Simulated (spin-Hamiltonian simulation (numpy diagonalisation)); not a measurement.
# Simulated EPR of Cr⁵⁺

A spin Hamiltonian for Cr⁵⁺, solved numerically at 9.3 GHz and averaged over a powder, gives this EPR spectrum. It is a simulation with set parameters, not a fit to a sample.

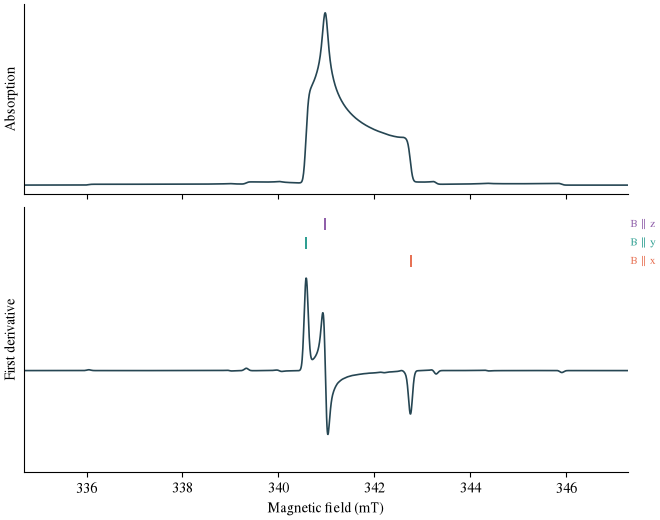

Parameters: spin S = 1/2; g = 1.9386, 1.9510 and 1.9487 along x, y and z; A⊥(⁵³Cr) = 28.8 MHz and A∥(⁵³Cr) = 89.7 MHz for the 9.5 % of Cr atoms that are ⁵³Cr; line width 0.081 mT from peak to peak.

The marks above the curve show where single crystallites absorb with the field along the named axis, hyperfine splitting left out. The main signal is spread out because g depends on direction. It starts near 340.6 mT, where crystallites with the axis of largest g (1.9510) along the field absorb, and ends near 342.8 mT (g = 1.9386). Only 9.5 % of Cr atoms are ⁵³Cr, so its hyperfine splitting of 1.1 to 3.3 mT shows in weak satellites beside a strong signal from atoms without a nuclear spin.
